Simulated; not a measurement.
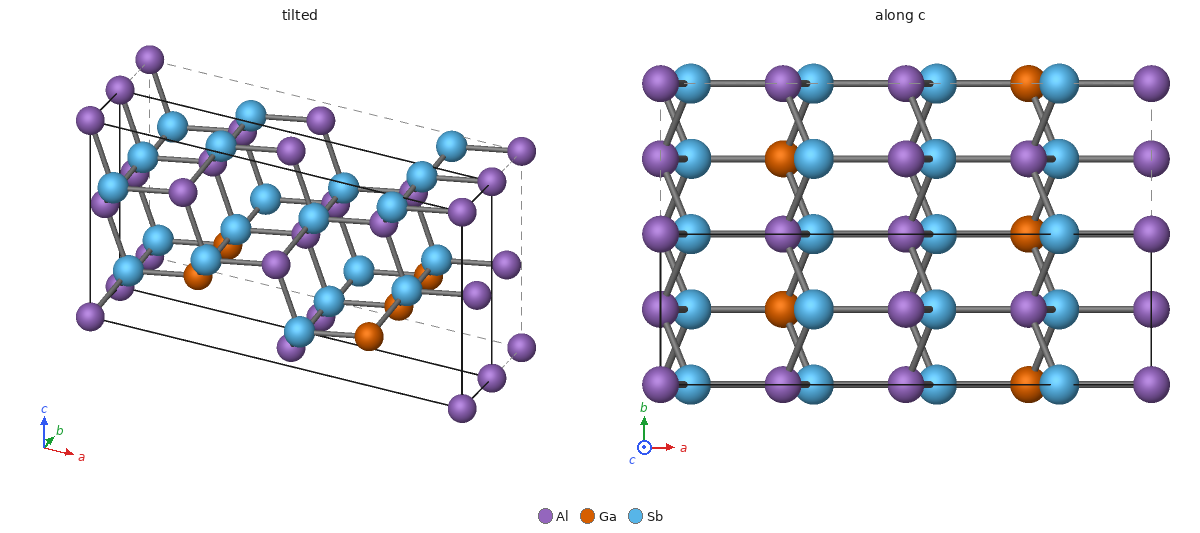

The crystal in a ball-and-stick representation, seen slightly off an axis and along the c axis. A block of 1×2×1 cells is shown, with one conventional unit cell in solid outline.

Al3GaSb4, space group Cm (No. 8), a = 14.46 Å, b = 4.36 Å, c = 7.55 Å, α = 90.00°, β = 100.07°, γ = 90.00°.

Run with DFT, PBE, plane waves, PAW and these settings: 420 eV cutoff, k-points about 0.25 Å⁻¹ apart, Fermi-Dirac smearing of 0.02 eV, no spin polarisation.

**Predict the gap.**

A semiconductor at this level, with a gap of 0.77 eV, direct.

**What is the pressure at this volume?**

The computed pressure is 1.4 GPa (compressed: it would expand).

The cell started as a structure type filled with these elements by a generator (whether the compound takes this form wasn't checked). Earlier steps of the study, as a rule a relaxation of our own, may have changed the cell and positions, so they can lie some per cent off the listed ones. The program was used for an electronic-structure calculation on it.

The PBE band structure behind this (8 atoms in its input) took 23 s of wall time on 4 threads of Intel Xeon Platinum 8259CL (Skylake/Cascade Lake), with a peak memory of 1 GiB. The host was shared, and the program was a development build.
